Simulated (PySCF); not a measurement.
C$_{3}$H$_{5}$ClN$_{2}$Si: NMR shielding calculation

The run: NMR shielding calculation of C$_{3}$H$_{5}$ClN$_{2}$Si, SMILES Cl[SiH2]n1ccnc1. Method and program: GIAO OLYP/6-311G** NMR shielding, non-relativistic, gas phase (PySCF 2.14.0).

The geometry comes from this level: GFN2-xTB. Figures and captions count atoms from 1; the log counts them from 0 in places.

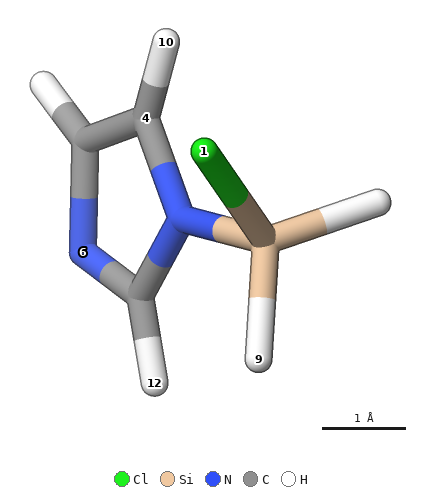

**Figure 1.** The structure (stick view, seen at a tilt; atoms are numbered from 1 in the order of the input). Bond lengths as drawn: Cl–Si 2.00 Å, C–C 1.36 Å, C–H 1.07 Å, C–N 1.29 to 1.38 Å, H–Si 1.46 Å and N–Si 1.75 Å.

Input:
```
{"job": {"kind": "nmr", "xc": "OLYP", "basis": "6-311G**", "pop": true}, "charge": 0, "multiplicity": 1}
Cl     2.440220     1.571138     1.013246
Si     1.867812     0.002619    -0.089601
N      0.123832    -0.112887    -0.000126
C     -0.790488     0.902159    -0.179659
C     -2.025016     0.350036    -0.056766
N     -1.908770    -0.987217     0.192658
C     -0.638731    -1.227821     0.218523
H      2.234714     0.216988    -1.484669
H      2.361061    -1.248341     0.466708
H     -0.475582     1.907225    -0.371624
H     -2.987927     0.814318    -0.128550
H     -0.199926    -2.188902     0.393833
```

The first line tells a small driver script what to run in PySCF; the rest is the geometry in Å.

Launch command:
```bash
OMP_NUM_THREADS=1 python <driver script> task.json out
```

The program's output:
```
coarse grid: 11736 points
cycle   1  E = -976.5221218656  dE =  1.079e+00  |g| = 5.330e-01  |ddm| = 3.094e+00
cycle   2  E = -976.2831472594  dE =  2.390e-01  |g| = 1.097e+00  |ddm| = 1.778e+00
cycle   3  E = -976.5789159927  dE = -2.958e-01  |g| = 2.659e-01  |ddm| = 1.380e+00
cycle   4  E = -976.5932211006  dE = -1.431e-02  |g| = 1.016e-01  |ddm| = 2.608e-01
cycle   5  E = -976.5952498651  dE = -2.029e-03  |g| = 3.816e-02  |ddm| = 9.306e-02
cycle   6  E = -976.5955377241  dE = -2.879e-04  |g| = 1.378e-02  |ddm| = 3.484e-02
cycle   7  E = -976.5955849203  dE = -4.720e-05  |g| = 2.957e-03  |ddm| = 1.303e-02
cycle   8  E = -976.5955867306  dE = -1.810e-06  |g| = 1.162e-03  |ddm| = 3.077e-03
final grid: 106144 points
cycle   9  E = -976.5847623979  dE = -1.168e-04  |g| = 1.362e-02  |ddm| = 4.219e-02
cycle  10  E = -976.5847296969  dE =  3.270e-05  |g| = 1.641e-02  |ddm| = 2.683e-02
cycle  11  E = -976.5847899679  dE = -6.027e-05  |g| = 4.487e-03  |ddm| = 1.864e-02
cycle  12  E = -976.5847941187  dE = -4.151e-06  |g| = 1.797e-03  |ddm| = 4.422e-03
cycle  13  E = -976.5847948458  dE = -7.272e-07  |g| = 3.967e-04  |ddm| = 1.460e-03
cycle  14  E = -976.5847948812  dE = -3.537e-08  |g| = 1.207e-04  |ddm| = 4.026e-04
cycle  15  E = -976.5847948847  dE = -3.468e-09  |g| = 3.525e-05  |ddm| = 1.399e-04
cycle  16  E = -976.5847948850  dE = -2.879e-10  |g| = 1.536e-05  |ddm| = 3.744e-05
```

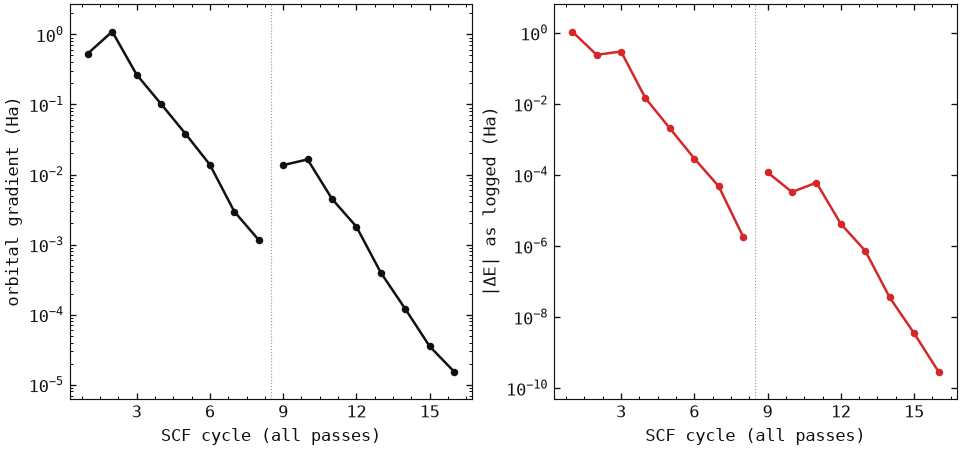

**Figure 2.** Convergence of the self-consistent field: orbital gradient and size of the energy change against the SCF cycle. The dotted line marks the change from a coarse to the final integration grid. The first 8 cycles use a coarse grid, the final grid takes over at cycle 9, and the field converges after 16 cycles in all.

```
converged SCF energy = -976.5847948850

GIAO shielding tensors (ppm)
atom      isotropic    diamagn.    paramagn.     s11        s22        s33       span
  0 Cl     930.226    1148.468    -218.242    814.469    980.729    995.481    181.011
  1 Si     372.874     879.425    -506.551    341.064    373.010    404.548     63.484
  2 N       84.227     326.967    -242.740      1.049     63.234    188.399    187.350
  3 C       72.602     254.619    -182.016     -6.151     77.543    146.416    152.567
  4 C       57.226     258.168    -200.942    -17.511     61.690    127.499    145.010
  5 N      -25.344     330.865    -356.209   -233.441    -86.042    243.452    476.893
  6 C       56.585     254.697    -198.112    -12.234     73.734    108.255    120.489
  7 H       26.024      28.951      -2.927     22.530     24.249     31.293      8.764
  8 H       26.233      29.386      -3.153     21.862     25.078     31.761      9.899
  9 H       25.087      32.453      -7.367     22.018     24.371     28.871      6.853
 10 H       24.708      31.484      -6.777     22.215     24.667     27.241      5.027
 11 H       24.844      31.697      -6.853     20.952     25.316     28.263      7.311
```

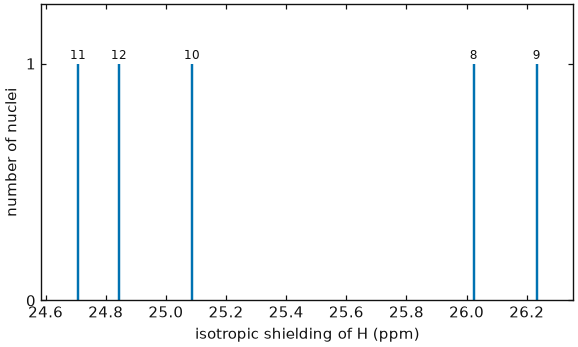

**Figure 3.** Isotropic shieldings of the hydrogen nuclei in this fixed geometry, labelled by atom number; shielding grows to the right, so chemical shift grows to the left. The least shielded is H11 (24.7 ppm), the most shielded H9 (26.2 ppm).

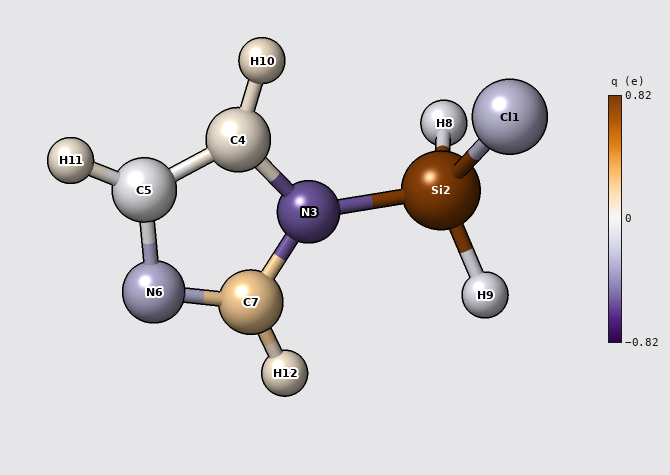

**Figure 4.** Mulliken charges, as the colour of each atom (ball-and-stick view, seen at a tilt; atoms are numbered from 1 in the order of the input). By element: Cl −0.26, Si +0.79, N −0.55 to −0.30, C −0.04 to +0.22 and H −0.10 to +0.09 e.

Results in brief:

```tsv
quantity	value
outcome	converged
total energy	−976.584795 hartree
HOMO	−5.56 eV
LUMO	−0.88 eV
dipole moment	2.61 D
isotropic shielding, Cl	930.2 ppm
isotropic shielding, Si	372.9 ppm
isotropic shielding, N	−25.3 to 84.2 ppm
isotropic shielding, C	56.6 to 72.6 ppm
isotropic shielding, H	24.7 to 26.2 ppm
hardware	1 CPU thread, shared host
wall time	25 s
peak memory	0.67 GiB
```

Remarks:

Settings chosen away from the usual ones: OLYP/6-311G**.

Hardware used: one thread of Arm Neoverse V2. The machine was shared with other jobs.
